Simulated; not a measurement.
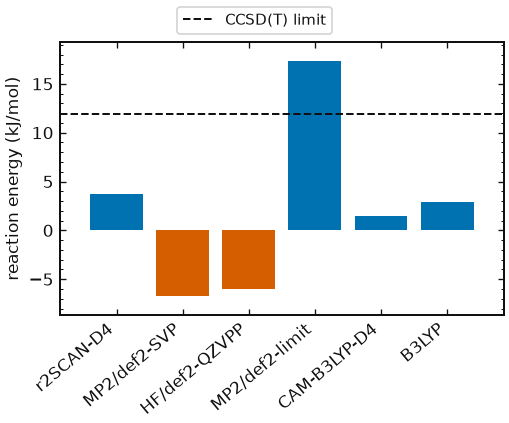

Electronic reaction energy of CCl₂FI (FC(Cl)(Cl)I) + HCl (Cl) → CCl₃F (FC(Cl)(Cl)Cl) + HI (I) (SMILES in brackets) at several levels (functionals in def2-TZVPP unless a basis is named), isolated molecules at PBE0-D4 triple-zeta geometries, minima by their frequencies, no zero-point or thermal terms. The line is frozen-core CCSD(T) at the basis limit (MP2 extrapolated from triple and quadruple zeta, plus CCSD(T) less MP2 in a smaller set). No dispersion term is added to B3LYP. The distance of MP2/def2-SVP to the limit includes basis error. Core potentials past Kr. The limit lies 6.0 kJ/mol from CCSD(T)/def2-TZVPP, so the line itself is uncertain by a part of that.

> What range do the values span, the line included?

From −6.8 kJ/mol (MP2/def2-SVP) to 17.4 kJ/mol (MP2/def2-limit).

> Give the values.

```csv
level,kJ/mol,less CCSD(T) limit
r2SCAN-D4,3.7,−8.2
MP2/def2-SVP,−6.8,−18.7
HF/def2-QZVPP,−6.0,−17.9
MP2/def2-limit,17.4,5.4
CAM-B3LYP-D4,1.4,−10.5
B3LYP,2.9,−9.0
CCSD(T) limit,11.9,0.0
```

Caveats: outer-core shells are correlated without core-valence functions, which makes the correlated values less sure; spin-orbit coupling is left out, and with I it can shift these values.
